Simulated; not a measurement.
# The potential across Sc₂C(OH)₂ MXene monolayer

Sc₂C(OH)₂ MXene monolayer between vacuum on both sides (PBE-D3(BJ), 18 × 18 k-points in the plane). The curve is the electrostatic potential energy of an electron, averaged over planes parallel to the surface; zero is the valence edge.

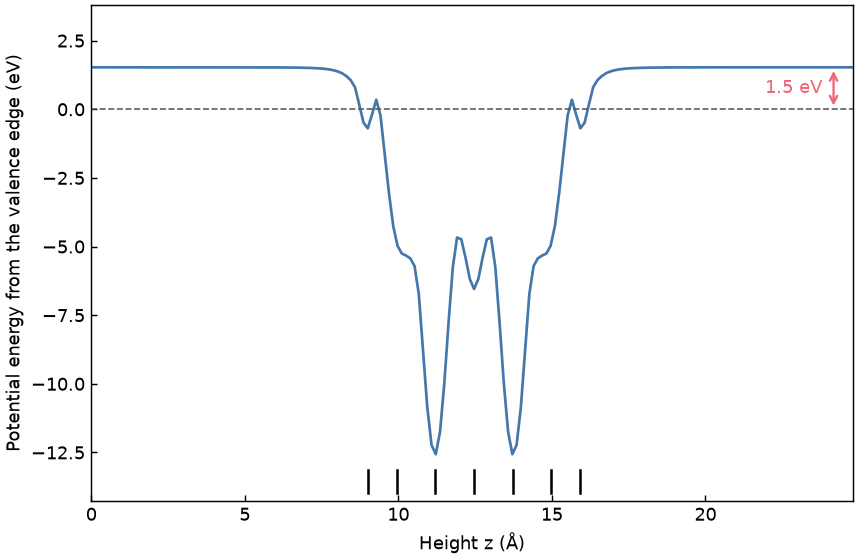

Away from the layers the potential is flat, and its height above the valence edge is the ionisation energy: 1.5 eV on both faces. The ticks at the foot mark the seven atomic layers, 6.9 Å from the first to the last. Near the atoms the curve depends on how their cores are smoothed; only its flat parts count here. PBE puts the valence edge too high as a rule, so measured ionisation energies tend to be larger. Whether such a sheet can be made isn't tested here.

Values given without a source come from calculations.

Measured cost: 21 s on 2 threads of AMD EPYC 7R43 (Zen 3), shared host (SCF, bands and DOS, PBE-D3(BJ), Sc2H2CO2, 7 atoms, k-mesh 18×18×1, cutoff 420 eV).
